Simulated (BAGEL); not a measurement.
# GeH4S (SMILES [SH][GeH3]): HF/STO-3G (density fitting with qzvpp-jkfit)

Aim: the vertical ionisation energy of GeH4S at HF/STO-3G (density fitting with qzvpp-jkfit), from 2 runs. 

The calculation is run with BAGEL 1.2.2.

2 further runs of the same task are left out: 2 that didn't finish.

### Step 1. The molecule

The species is GeH4S (6 atoms), meant as a singlet with charge 0. As SMILES, `[SH][GeH3]`. The coordinates come from a PBE0-D4/def2-TZVP relaxation.

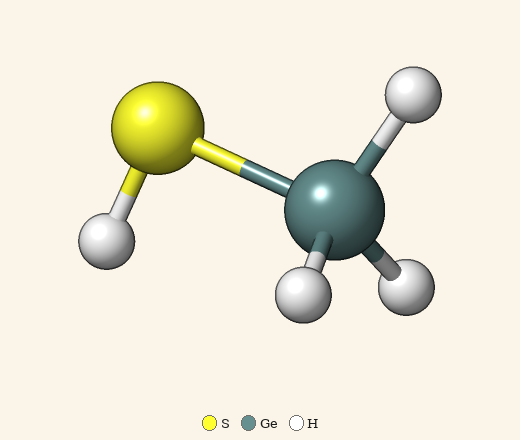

The structure, seen from a chosen angle (sulfur yellow, germanium teal, hydrogen white).

### Step 2. The energy at HF/STO-3G (density fitting with qzvpp-jkfit)

Contents of job.json:

```json
{ "bagel": [

{
  "title": "molecule",
  "basis": "sto-3g",
  "df_basis": "qzvpp-jkfit",
  "angstrom": true,
  "geometry": [
    { "atom": "S", "xyz": [       0.843400,      -1.117400,       1.012200 ] },
    { "atom": "Ge", "xyz": [      -0.180000,       0.501500,      -0.118600 ] },
    { "atom": "H", "xyz": [       0.574500,      -2.069200,       0.103800 ] },
    { "atom": "H", "xyz": [      -1.667600,       0.166300,      -0.305900 ] },
    { "atom": "H", "xyz": [       0.485600,       0.702400,      -1.488700 ] },
    { "atom": "H", "xyz": [      -0.013600,       1.752500,       0.751000 ] }
  ]
},

{ "title": "hf" },

{ "title": "print", "file": "orbitals.molden", "orbitals": true }

]}
```

Launch:

```bash
$ BAGEL_NUM_THREADS=1 BAGEL job.json > job.out
```

Output:

```text
* using 1 threads per process

  ===============================================================
  ===============================================================

  *** Geometry ***

  { "atom" : "S", "xyz" : [      1.593795,     -2.111580,      1.912781 ] },
  { "atom" : "Ge", "xyz" : [     -0.340151,      0.947698,     -0.224122 ] },
  { "atom" : "H", "xyz" : [      1.085648,     -3.910221,      0.196154 ] },
  { "atom" : "H", "xyz" : [     -3.151307,      0.314261,     -0.578067 ] },
  { "atom" : "H", "xyz" : [      0.917651,      1.327344,     -2.813235 ] },
  { "atom" : "H", "xyz" : [     -0.025700,      3.311745,      1.419184 ] },

  Number of auxiliary basis functions:      466

  Since a DF basis is specified, we compute 2- and 3-index integrals:
    o Being stored without compression. Storage requirement is 0.004 GB

  Number of basis functions:       31
  Number of electrons      :       52

    * METHOD: MOLECULE                             0.16

  *** RHF ***

  === Nuclear Repulsion ===
   176.8637763218

      * DIIS with orbital gradients will be used.

  === RHF iteration (sto-3g) ===
      0      -2447.24755861          0.00753953           0.03
      1      -2447.27599405          0.00126629           0.03
      2      -2447.27701014          0.00036937           0.03
      3      -2447.27711904          0.00004529           0.03
      4      -2447.27712051          0.00000518           0.03
      5      -2447.27712053          0.00000056           0.03
      6      -2447.27712053          0.00000016           0.02
      7      -2447.27712053          0.00000001           0.03
      8      -2447.27712053          0.00000000           0.03
    * SCF iteration converged.

    * Permanent dipole moment:
           (    0.233184,    -0.075425,     0.388170) a.u.

    * METHOD: HF                                   0.34

    * METHOD: PRINT                                0.00

  ===============================================================
```

Run time: 0.62 s. Hardware: 1 thread of Arm Neoverse V1, shared host.

### Step 3. The doublet cation at the same level

Contents of input.json:

```json
{ "bagel": [

{
  "title": "molecule",
  "basis": "sto-3g",
  "df_basis": "qzvpp-jkfit",
  "angstrom": true,
  "geometry": [
    { "atom": "S", "xyz": [       0.843400,      -1.117400,       1.012200 ] },
    { "atom": "Ge", "xyz": [      -0.180000,       0.501500,      -0.118600 ] },
    { "atom": "H", "xyz": [       0.574500,      -2.069200,       0.103800 ] },
    { "atom": "H", "xyz": [      -1.667600,       0.166300,      -0.305900 ] },
    { "atom": "H", "xyz": [       0.485600,       0.702400,      -1.488700 ] },
    { "atom": "H", "xyz": [      -0.013600,       1.752500,       0.751000 ] }
  ]
},

{ "title": "uhf", "charge": 1, "nopen": 1 },

{ "title": "print", "file": "orbitals.molden", "orbitals": true }

]}
```

Launch:

```bash
$ BAGEL_NUM_THREADS=1 BAGEL input.json > input.out
```

Output:

```text
* using 1 threads per process

  ===============================================================
  ===============================================================

  *** Geometry ***

  { "atom" : "S", "xyz" : [      1.593795,     -2.111580,      1.912781 ] },
  { "atom" : "Ge", "xyz" : [     -0.340151,      0.947698,     -0.224122 ] },
  { "atom" : "H", "xyz" : [      1.085648,     -3.910221,      0.196154 ] },
  { "atom" : "H", "xyz" : [     -3.151307,      0.314261,     -0.578067 ] },
  { "atom" : "H", "xyz" : [      0.917651,      1.327344,     -2.813235 ] },
  { "atom" : "H", "xyz" : [     -0.025700,      3.311745,      1.419184 ] },

  Number of auxiliary basis functions:      466

  Since a DF basis is specified, we compute 2- and 3-index integrals:
    o Being stored without compression. Storage requirement is 0.004 GB

  Number of basis functions:       31
  Number of electrons      :       52

    * METHOD: MOLECULE                             0.16

  *** Open-shell HF ***

  === Nuclear Repulsion ===
   176.8637763218

      * DIIS with orbital gradients will be used.

  === UHF iteration (sto-3g) ===
      0      -2447.03615839          0.01267752           0.05
      1      -2447.06119486          0.00318045           0.05
      2      -2447.06348437          0.00117437           0.05
      3      -2447.06399167          0.00016057           0.05
      4      -2447.06403683          0.00003074           0.05
      5      -2447.06404826          0.00000790           0.05
      6      -2447.06405307          0.00000276           0.05
      7      -2447.06405483          0.00000140           0.05
      8      -2447.06405549          0.00000023           0.05
      9      -2447.06405550          0.00000008           0.05
     10      -2447.06405550          0.00000004           0.05
     11      -2447.06405551          0.00000002           0.05
     12      -2447.06405551          0.00000001           0.05
     13      -2447.06405551          0.00000001           0.05
    * SCF iteration converged.

    * S^2 (UHF) is 0.7571

    * Permanent dipole moment:
           (   -0.404263,     1.250443,    -0.174117) a.u.

    * METHOD: UHF                                  0.77

    * METHOD: PRINT                                0.00

  ===============================================================
```

It took 1.1 s on 1 thread of Arm Neoverse V1, shared host.

### Step 4. Summary of results

At HF/STO-3G (density fitting with qzvpp-jkfit):

| quantity | value |
| --- | --- |
| singlet GeH4S: total energy | -2447.27712 Eh |
| singlet GeH4S: dipole moment | 1.17 D |
| singlet GeH4S: HOMO energy | -7.10 eV |
| singlet GeH4S: LUMO energy | 10.20 eV |
| singlet GeH4S: HOMO–LUMO gap | 17.30 eV |
| doublet cation: total energy | -2447.06406 Eh |
| doublet cation: ⟨S²⟩ | 0.757 |
| vertical ionisation energy (to the doublet cation) | 5.798 eV |

What this shows: The vertical ionisation energy comes to 5.80 eV (559 kJ/mol). −ε(HOMO) before ionisation, 7.10 eV, is 1.30 eV above this ionisation energy. In a minimal basis such a difference can be off by several eV, whatever the method.
